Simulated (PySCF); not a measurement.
# diethylsilane (C4H12Si): runs on many settings, part 2 of 2

PySCF 2.14.0. Atoms count from 0. Earlier steps stand in the parts before.

### Step 3. Nuclear shieldings: PBE0/6-31++G**

Job settings and geometry (Å):

```
{"job": {"kind": "nmr", "xc": "PBE0", "basis": "6-31++G**", "pop": true}, "charge": 0, "multiplicity": 1}
C      2.663497     0.103818    -0.166206
C      1.265956     0.338751     0.394375
Si    -0.007196    -0.932622    -0.230792
C     -1.739838    -0.477733     0.418968
C     -2.317260     0.776569    -0.228985
H      2.657579     0.180534    -1.250855
H      3.369817     0.835854     0.223087
H      3.020037    -0.888675     0.098977
H      0.949835     1.350939     0.134567
H      1.313490     0.302916     1.484975
H      0.363725    -2.270609     0.252748
H     -0.028178    -0.943253    -1.700547
H     -2.420752    -1.311073     0.241682
H     -1.707398    -0.334699     1.500426
H     -3.309403     0.996891     0.163438
H     -1.681207     1.638661    -0.039986
H     -2.399702     0.645760    -1.305782
```

Method: GIAO PBE0/6-31++G** NMR shielding, non-relativistic, gas phase.

Log:

```text
coarse grid: 13408 points
cycle   1  E = -448.8176061257  dE =  7.501e-02  |g| = 4.489e-01  |ddm| = 3.577e+00
cycle   2  E = -448.7991635441  dE =  1.844e-02  |g| = 5.205e-01  |ddm| = 1.917e+00
cycle   3  E = -448.8732145936  dE = -7.405e-02  |g| = 2.388e-02  |ddm| = 1.175e+00
cycle   4  E = -448.8733502403  dE = -1.356e-04  |g| = 1.094e-02  |ddm| = 8.075e-02
cycle   5  E = -448.8733798947  dE = -2.965e-05  |g| = 3.344e-03  |ddm| = 2.463e-02
cycle   6  E = -448.8733826338  dE = -2.739e-06  |g| = 3.253e-04  |ddm| = 5.998e-03
final grid: 121224 points
cycle   7  E = -448.8211842778  dE = -2.606e-05  |g| = 8.540e-03  |ddm| = 6.123e-02
cycle   8  E = -448.8211765252  dE =  7.753e-06  |g| = 1.015e-02  |ddm| = 2.810e-02
cycle   9  E = -448.8212040343  dE = -2.751e-05  |g| = 2.850e-04  |ddm| = 1.779e-02
cycle  10  E = -448.8212040522  dE = -1.787e-08  |g| = 1.324e-04  |ddm| = 7.680e-04
cycle  11  E = -448.8212040565  dE = -4.328e-09  |g| = 2.472e-05  |ddm| = 2.343e-04
cycle  12  E = -448.8212040567  dE = -1.612e-10  |g| = 3.750e-06  |ddm| = 8.312e-05
converged SCF energy = -448.8212040567

GIAO shielding tensors (ppm)
atom      isotropic    diamagn.    paramagn.     s11        s22        s33       span
  0 C      186.784     241.009     -54.225    178.795    181.161    200.396     21.601
  1 C      191.924     257.908     -65.983    182.552    190.708    202.514     19.962
  2 Si     429.735     875.407    -445.672    398.984    418.384    471.838     72.854
  3 C      190.953     252.988     -62.035    186.454    190.948    195.457      9.003
  4 C      186.486     245.712     -59.226    177.493    182.853    199.113     21.620
  5 H       30.842      28.194       2.648     26.121     29.318     37.086     10.965
  6 H       30.391      28.087       2.304     25.086     27.966     38.122     13.036
  7 H       30.798      28.238       2.561     26.133     29.163     37.099     10.965
  8 H       30.790      34.209      -3.419     25.157     30.854     36.360     11.203
  9 H       31.120      33.562      -2.442     25.758     30.380     37.222     11.464
 10 H       27.682      28.676      -0.994     24.156     26.324     32.565      8.409
 11 H       27.931      29.402      -1.471     24.763     26.833     32.197      7.434
 12 H       31.005      30.983       0.022     25.663     29.307     38.045     12.382
 13 H       31.146      32.430      -1.284     26.960     29.326     37.152     10.192
 14 H       30.422      29.209       1.214     25.188     27.911     38.168     12.981
 15 H       30.816      30.247       0.570     25.682     30.618     36.149     10.467
 16 H       30.861      29.797       1.064     26.469     29.034     37.079     10.611
```

It took 53 s on 1 thread, shared host.

Shifts follow as δ = σ(reference) − σ, with reference shieldings (ppm) from runs at the same level and on the same kind of geometry: 1H TMS 31.85, 13C TMS 198.5, 29Si TMS 407.9. The references are single molecules in the gas phase. Atoms listed in one row are averaged.

| atoms | environment | σ (ppm) | δ (ppm) |
| --- | --- | --- | --- |
| C0, C4 | methyl carbon | 186.6 | 11.8 |
| C1, C3 | sp3 CH2 bonded to Si | 191.4 | 7.0 |
| H10, H11 | hydrogen on a silicon bonded to 2 C | 27.81 | 4.05 |
| H5, H6, H7, H14, H15, H16 | hydrogen on a methyl carbon | 30.69 | 1.16 |
| H8, H9, H12, H13 | hydrogen on an sp3 CH2 bonded to Si | 31.02 | 0.84 |
| Si2 | silicon bonded to 2 C, 2 H | 429.7 | -21.9 |

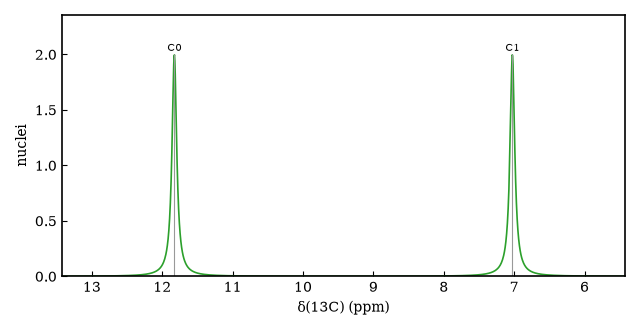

13C lines at the computed shifts, without couplings. Lines are broadened to a width of 0.08 ppm (Lorentzian).

The run also stored atomic charges by several schemes (e):

```
 atoms    IAO  Hirshfeld  ESP fit
C0, C4  -0.42      -0.13    -0.28
C1, C3  -0.53      -0.17    -0.02
   Si2   0.74       0.33     0.29
```

IAO charges:

C0 -0.42; C1 -0.53; Si2 0.74; C3 -0.53; C4 -0.42; H5 0.14; H6 0.14; H7 0.14; H8 0.14; H9 0.15; H10 -0.13; H11 -0.13; H12 0.15; H13 0.15; H14 0.14; H15 0.14; H16 0.14

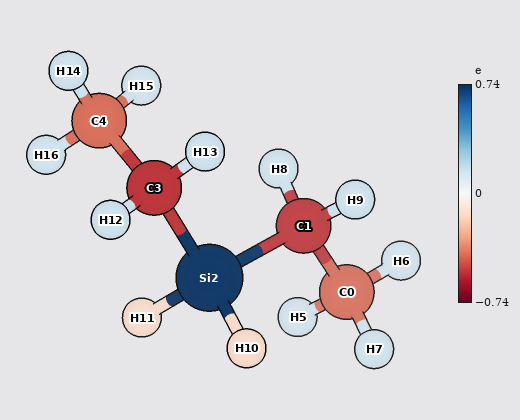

IAO charges, as colours on the atoms.

Mulliken charges and Mayer bond orders break down with diffuse functions, so they are left out here.

With diffuse functions Mulliken charges and Mayer bond orders lose their meaning; the other schemes are steadier.

### Step 4. Shielding tensors: BHandHLYP/3-21G

The job, as its differences from that of step 3:

```diff
@@ -1,2 +1,2 @@
-{"job": {"kind": "nmr", "xc": "PBE0", "basis": "6-31++G**", "pop": true}, "charge": 0, "multiplicity": 1}
+{"job": {"kind": "nmr", "xc": "BHandHLYP", "basis": "3-21G", "pop": true}, "charge": 0, "multiplicity": 1}
 C      2.663497     0.103818    -0.166206
```

With the program's defaults for keys left out, this is: GIAO BHandHLYP/3-21G NMR shielding, non-relativistic, gas phase.

Log:

```text
coarse grid: 13408 points
cycle   1  E = -446.5988918175  dE = -4.315e-02  |g| = 2.810e-01  |ddm| = 3.350e+00
cycle   2  E = -446.6117440608  dE = -1.285e-02  |g| = 1.861e-01  |ddm| = 4.641e-01
cycle   3  E = -446.6207159167  dE = -8.972e-03  |g| = 2.715e-02  |ddm| = 2.041e-01
cycle   4  E = -446.6209133121  dE = -1.974e-04  |g| = 3.708e-03  |ddm| = 3.598e-02
cycle   5  E = -446.6209167307  dE = -3.419e-06  |g| = 8.491e-04  |ddm| = 4.615e-03
final grid: 121224 points
cycle   6  E = -446.6389408554  dE = -4.983e-06  |g| = 1.443e-03  |ddm| = 7.421e-03
cycle   7  E = -446.6389411393  dE = -2.840e-07  |g| = 1.143e-03  |ddm| = 3.157e-03
cycle   8  E = -446.6389414784  dE = -3.391e-07  |g| = 7.543e-05  |ddm| = 1.194e-03
cycle   9  E = -446.6389414806  dE = -2.143e-09  |g| = 2.872e-05  |ddm| = 1.462e-04
cycle  10  E = -446.6389414809  dE = -2.863e-10  |g| = 4.121e-06  |ddm| = 4.697e-05
converged SCF energy = -446.6389414809

GIAO shielding tensors (ppm)
atom      isotropic    diamagn.    paramagn.     s11        s22        s33       span
  0 C      196.711     243.557     -46.846    189.462    191.055    209.616     20.154
  1 C      206.363     247.860     -41.497    197.650    204.161    217.279     19.629
  2 Si     518.811     875.054    -356.244    493.781    511.533    551.118     57.336
  3 C      205.381     247.227     -41.846    199.699    206.225    210.219     10.521
  4 C      196.520     244.708     -48.188    188.124    192.984    208.451     20.326
  5 H       32.373      28.975       3.398     27.394     30.885     38.840     11.445
  6 H       31.877      30.099       1.778     26.397     29.262     39.971     13.574
  7 H       32.336      29.559       2.777     27.376     30.725     38.908     11.533
  8 H       32.628      31.650       0.978     26.409     32.553     38.920     12.511
  9 H       32.890      32.221       0.669     27.018     31.968     39.684     12.666
 10 H       29.455      30.328      -0.872     25.500     27.960     34.906      9.407
 11 H       29.617      30.082      -0.465     26.073     28.427     34.351      8.279
 12 H       32.852      32.205       0.647     27.041     30.833     40.682     13.641
 13 H       32.927      31.635       1.292     28.152     30.982     39.646     11.494
 14 H       31.875      31.427       0.448     26.409     29.173     40.042     13.633
 15 H       32.318      29.400       2.918     26.858     32.227     37.868     11.010
 16 H       32.361      30.086       2.276     27.706     30.573     38.806     11.099
```

Run time: 15 s. Hardware: 1 thread, shared host.

Key values: δ C0 12.7, C1 3.4, Si2 -10.4, H10 3.97, H5 1.31 ppm (means over like atoms).

### Step 5. NMR shieldings: mPW1PW91/pcSseg-1

The job, as its differences from that of step 4:

```diff
@@ -1,2 +1,2 @@
-{"job": {"kind": "nmr", "xc": "BHandHLYP", "basis": "3-21G", "pop": true}, "charge": 0, "multiplicity": 1}
+{"job": {"kind": "nmr", "xc": "mPW1PW91", "basis": "pcSseg-1", "pop": true, "scf": {"conv": 1e-11}}, "charge": 0, "multiplicity": 1}
 C      2.663497     0.103818    -0.166206
```

Level: GIAO mPW1PW91/pcSseg-1 NMR shielding, non-relativistic, gas phase.

Log:

```text
final grid: 121224 points
cycle   1  E = -449.0427992587  dE =  7.995e-02  |g| = 4.416e-01  |ddm| = 3.377e+00
cycle   2  E = -449.0267859297  dE =  1.601e-02  |g| = 5.092e-01  |ddm| = 8.019e-01
cycle   3  E = -449.0952818651  dE = -6.850e-02  |g| = 2.456e-02  |ddm| = 4.451e-01
cycle   4  E = -449.0954166788  dE = -1.348e-04  |g| = 1.018e-02  |ddm| = 3.547e-02
cycle   5  E = -449.0954400868  dE = -2.341e-05  |g| = 3.750e-03  |ddm| = 1.154e-02
cycle   6  E = -449.0954433891  dE = -3.302e-06  |g| = 2.953e-04  |ddm| = 2.755e-03
cycle   7  E = -449.0954434127  dE = -2.353e-08  |g| = 6.619e-05  |ddm| = 4.556e-04
cycle   8  E = -449.0954434138  dE = -1.172e-09  |g| = 1.513e-05  |ddm| = 1.028e-04
cycle   9  E = -449.0954434139  dE = -5.059e-11  |g| = 6.116e-06  |ddm| = 2.003e-05
cycle  10  E = -449.0954434139  dE = -8.981e-12  |g| = 1.005e-06  |ddm| = 6.160e-06
converged SCF energy = -449.0954434139

GIAO shielding tensors (ppm)
atom      isotropic    diamagn.    paramagn.     s11        s22        s33       span
  0 C      174.236     245.083     -70.847    166.631    168.887    187.189     20.558
  1 C      180.689     254.188     -73.499    171.202    179.857    191.008     19.806
  2 Si     378.172     881.983    -503.811    341.323    367.708    425.484     84.161
  3 C      179.554     252.899     -73.346    174.398    180.556    183.707      9.309
  4 C      173.901     247.243     -73.342    164.883    170.739    186.080     21.197
  5 H       30.824      29.506       1.318     26.212     29.239     37.021     10.809
  6 H       30.291      27.809       2.482     25.103     27.761     38.009     12.906
  7 H       30.765      28.943       1.822     26.176     29.095     37.023     10.847
  8 H       30.862      33.889      -3.027     25.371     30.787     36.427     11.056
  9 H       31.176      32.949      -1.773     25.926     30.347     37.255     11.328
 10 H       27.686      30.824      -3.138     24.120     26.333     32.606      8.486
 11 H       27.941      31.218      -3.277     24.717     26.855     32.251      7.534
 12 H       31.064      30.773       0.291     25.852     29.241     38.097     12.246
 13 H       31.164      32.533      -1.369     27.089     29.257     37.146     10.056
 14 H       30.324      28.270       2.055     25.175     27.729     38.069     12.894
 15 H       30.768      31.719      -0.951     25.696     30.562     36.046     10.350
 16 H       30.819      30.288       0.531     26.514     28.947     36.997     10.483
```

Run time: 49 s. Hardware: 1 thread, shared host.

This run: δ C0 12.0, C1 5.9, Si2 -30.3, H10 3.95, H5 1.13 ppm (means over like atoms).

### Step 6. Side by side: NMR shifts

Shifts (ppm), means over like atoms, with basis size and wall time:

```csv
run,C0,C1,H10,H5,H8,Si2,functions,time
PBE0/6-31++G**,11.8,7.0,4.05,1.16,0.84,-21.9,166,53 s
BHandHLYP/3-21G,12.7,3.4,3.97,1.31,0.68,-10.4,73,15 s
mPW1PW91/pcSseg-1,12.0,5.9,3.95,1.13,0.70,-30.3,152,49 s
```

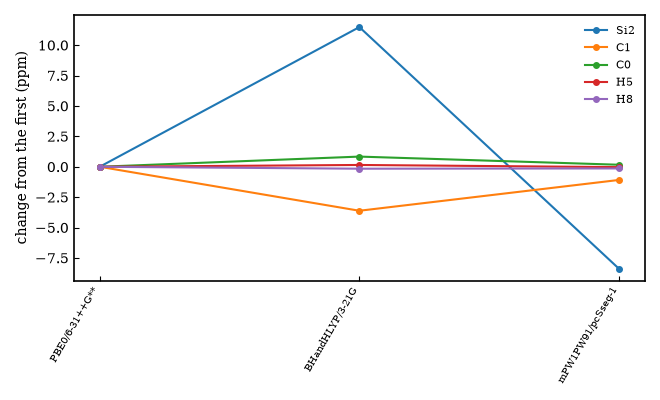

How five of the tabulated atoms move from run to run.

### Step 7. Results

What follows sums up all 2 parts.

| quantity | value |
| --- | --- |
| largest coupling of the table (wB97X-D/6-31++G**) | 1J(Si,H) Si2–H10, -155.2 Hz |
| 13C shifts against TMS (PBE0/6-31++G**, means over atoms taken as alike) | 11.8, 7.0 ppm |
| 1H shifts against TMS (PBE0/6-31++G**, means over atoms taken as alike) | 4.05, 1.16, 0.84 ppm |
| 29Si shifts against TMS (PBE0/6-31++G**) | -21.9 ppm |
| range of the shift of Si2 | -30.3 to -10.4 ppm |

Single values in the summary come from the first run of each kind that ended normally (wB97X-D/6-31++G**; PBE0/6-31++G**), which need not be the best level. Of the pairs tabulated at wB97X-D/6-31++G**, Si2–H10 (mean over like pairs) couples most strongly (-155.2 Hz; Fermi contact -155.3 Hz). Couplings across rotatable bonds belong to this one conformer; where others are populated, the observed values are averages, and the simulated multiplets take (2 J gauche + J anti)/3 across rotating chain bonds. At PBE0/6-31++G**: The largest span, 73 ppm, is at Si2, where the paramagnetic term is -446 ppm. In ppm, Si2 moves most: its shift spreads over 19.9 ppm, from -30.3 (mPW1PW91/pcSseg-1) to -10.4 (BHandHLYP/3-21G). Couplings from bases without tight functions are rough.
